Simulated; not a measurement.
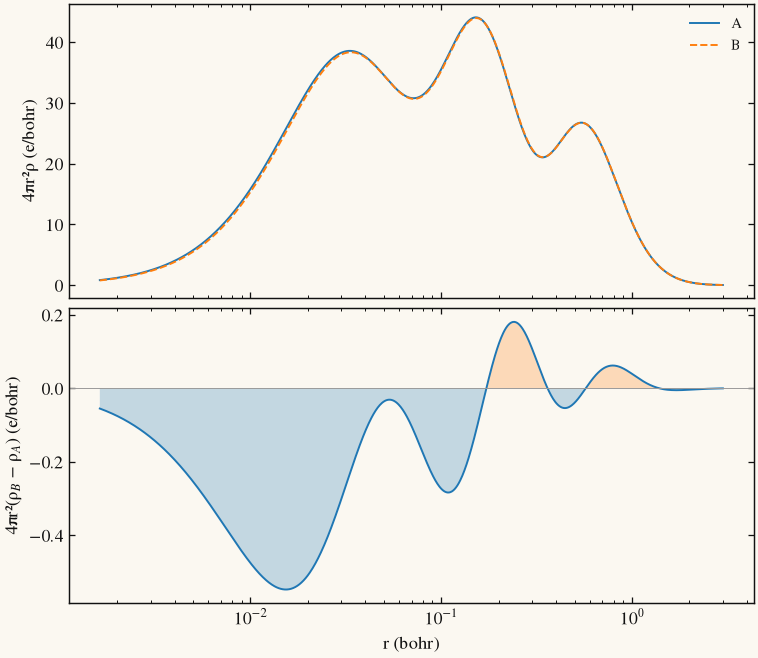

The gallium ion Ga³⁺ in [Ar] 3d10 was computed with two values of the speed of light (atomic units): c = 102.777; c = 116.481. Computed with the in-house radial solver: Dirac Kohn-Sham, PBE, spin-unpolarised, spherical densities, point nucleus.

The plot shows both radial densities and the radial density of run B less that of run A; on the logarithmic r axis, areas aren't charges.

**Which run is A and which is B? Where does the charge move?**

A is c = 102.777; B is c = 116.481. B holds 0.047 electrons more than A where the difference is positive (most at r = 0.24 bohr) and 0.047 electrons fewer where it is negative (most at r = 0.015 bohr), with no net change.

Two timed runs behind this took 0.1 s of wall time each, on one thread (processor not recorded).
